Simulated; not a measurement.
System: ThSb, space group Fm-3m (No. 225).

Structure:
```cif
data_structure
_symmetry_space_group_name_H-M 'P 1'
_symmetry_Int_Tables_number 1
_cell_length_a 4.5102
_cell_length_b 4.5102
_cell_length_c 4.5102
_cell_angle_alpha 60.000
_cell_angle_beta 60.000
_cell_angle_gamma 60.000
_cell_volume 64.87
loop_
_atom_site_label
_atom_site_type_symbol
_atom_site_fract_x
_atom_site_fract_y
_atom_site_fract_z
_atom_site_occupancy
Th1 Th 0.50000 0.50000 0.50000 1
Sb1 Sb 0.00000 0.00000 0.00000 1
```

Input of one of the runs behind the figure:
```
crystal:
  lattice:
    - [0.0, 3.18917946, 3.18917946]
    - [3.18917946, 0.0, 3.18917946]
    - [3.18917946, 3.18917946, 0.0]
  atoms:
    - { symbol: Th, position: [0.5, 0.5, 0.5] }
    - { symbol: Sb, position: [0.0, 0.0, 0.0] }
kpoints:
  mp_grid: { grid: [10, 10, 10] }
  band_path:
    path:
      - [0.0, 0.0, 0.0]
      - [0.5, 0.0, 0.5]
      - [0.625, 0.25, 0.625]
      - [0.375, 0.375, 0.75]
      - [0.0, 0.0, 0.0]
      - [0.5, 0.5, 0.5]
      - [0.5, 0.25, 0.75]
      - [0.5, 0.0, 0.5]
    npoints: 8
scf:
  occupations: { method: fermi_dirac, width: 0.03 }
hamiltonian:
  xc: lda
  pseudopotentials: { kind: paw }
output:
  forces: true
  stress: true
  eigenvalues: true
  efg: { contact_densities: true }
  populations: true
  bader: true
  dos: { projected: true, de: 0.2, e_range: [-14, 8] }
```

Method: periodic Kohn-Sham DFT of a crystal at fixed atoms, scaled to the stated factor times the given cell; pressure positive in compression. Level: LDA, no spin-orbit coupling.

method frozen-core PAW; relativity scalar; k mesh 10×10×10; occupations Fermi–Dirac; smearing width 0.03 eV; wave cutoff 420 eV; PAW set soft_2.

V(given) is 32.44 Å³/atom.

Predict the pressure against V/V(given). The V/V(given) takes the values 0.96, 0.98, 1.00, 1.02, 1.04.

The pressure falls from −1.459 GPa at V/V(given) 0.96 to −7.097 GPa at 1.04.

```csv
V/V(given),pressure (GPa)
0.96,-1.459
0.98,-3.121
1.00,-4.603
1.02,-5.922
1.04,-7.097
```

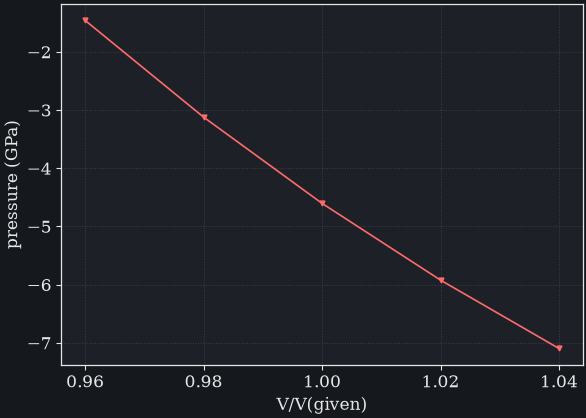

Keep in mind: PAW files made with PBE; no spin-orbit coupling on heavy atoms; the volumes run don't bracket the minimum of the energy, so any equilibrium value is extrapolated.

Time and hardware: 5 timed runs behind this (inputs of 2 atoms) needed 3.5 to 15 s of wall time each (median 4 s), on one thread (processor not recorded). The program was a development build.
